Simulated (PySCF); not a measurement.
BH12N3Si3 (SMILES N[SiH2]N([SiH3])BN[SiH3])

Input

```
{"job": {"kind": "uv", "xc": "CAM-B3LYP", "basis": "def2-SVPD", "nstates": 8, "ntriplets": 3}, "charge": 0, "multiplicity": 1}
N     -1.344269     2.631866    -0.250250
Si    -2.067035     1.133352     0.191689
N     -0.879085    -0.115365    -0.120713
Si    -1.280073    -1.512311    -1.077646
B      0.418778     0.045176     0.444285
N      1.489865    -0.826457     0.156813
Si     3.133383    -0.800539     0.691137
H     -0.379826     2.772734     0.004497
H     -1.866903     3.481396    -0.113550
H     -2.491071     0.995744     1.596855
H     -3.202891     0.972999    -0.712107
H     -0.557781    -1.479872    -2.358357
H     -2.720862    -1.500994    -1.312473
H     -0.922032    -2.732330    -0.339272
H      0.635135     0.928831     1.188248
H      1.280770    -1.569391    -0.493500
H      3.481723    -2.161631     1.118609
H      3.256730     0.141490     1.799950
H      4.005640    -0.395446    -0.421676
```

Command:

```sh
OMP_NUM_THREADS=1 python probes_run.py task.json out
```

Geometry: GFN2-xTB.

Method: CAM-B3LYP/def2-SVPD, SCF density, gas phase in PySCF.

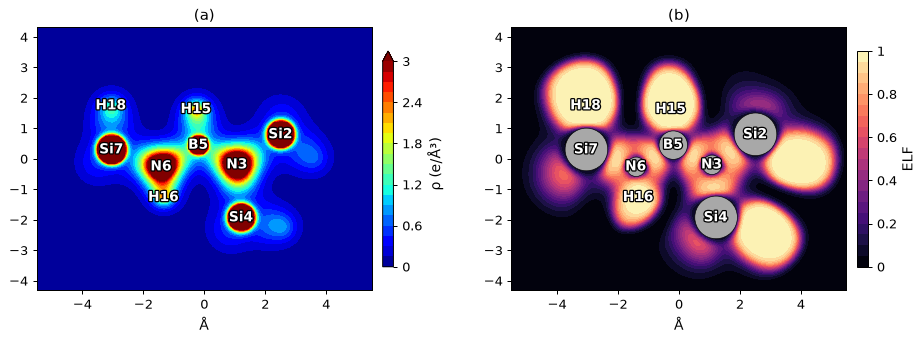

Figure 1. (a) electron density; (b) electron localisation function on the plane of atoms N3, B5 and H15. Grey discs cover the atomic cores in the ELF map.

Read the bonding off the picture.

The section cuts through Si, N, B and H sites. B–N (1.41 Å): ρ at the midpoint is about 1.9 e/Å³; the ELF peaks at about 0.95 between the atoms (a polar covalent bond). Si–N (1.74 Å): the density is about 1.1 e/Å³ at the midpoint; the ELF peaks at about 0.90 between the atoms: a polar covalent bond. N–H (1.01 Å): the density is about 2.8 e/Å³ at the midpoint; the ELF climbs to about 1 towards the hydrogen, as it does in any bond to H (an ordinary covalent bond to hydrogen). B–H (1.18 Å): ρ at the midpoint is about 1.2 e/Å³; the ELF climbs to about 1 towards the hydrogen; an ordinary covalent bond to hydrogen. Si–H (1.46 Å): ρ at the midpoint is about 0.81 e/Å³; the ELF climbs to about 1 towards the hydrogen.

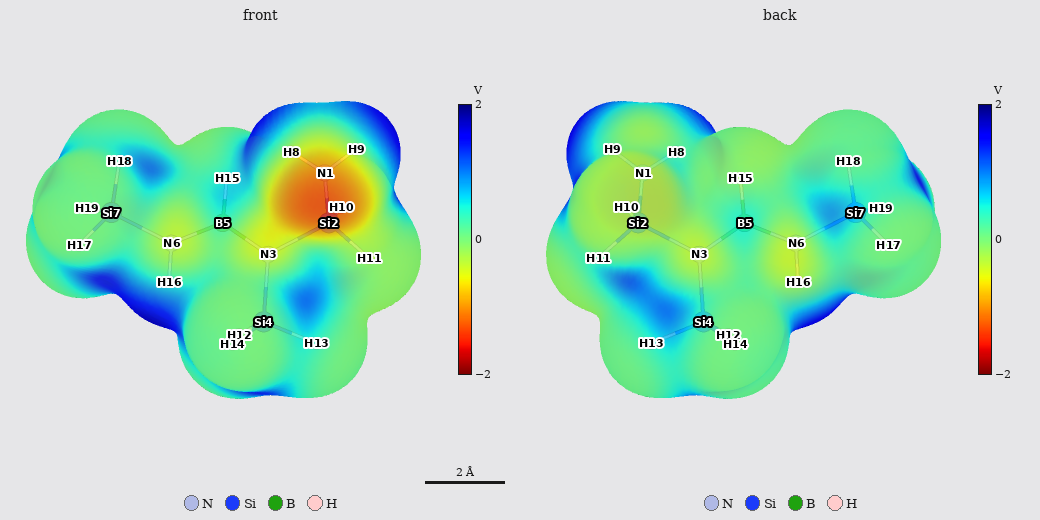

Figure 2. The electrostatic potential painted on the density surface at 0.002 e/bohr³, seen from the front and from behind; red is negative and blue positive.

Where is the surface potential most negative and most positive?

The most negative region (about −1.3 V, or −30 kcal/mol for a unit charge) lies over N1, the most positive (about +1.7 V, or +39 kcal/mol for a unit charge) over H16. N1 is a likely acceptor of a hydrogen bond.

The TDDFT CAM-B3LYP/def2-SVPD run behind this (19 atoms in its input) took 3.2 min (wall time) on one thread of Intel Xeon at 2.5 GHz, with a peak memory of 1.2 GiB. The host was shared with other jobs.
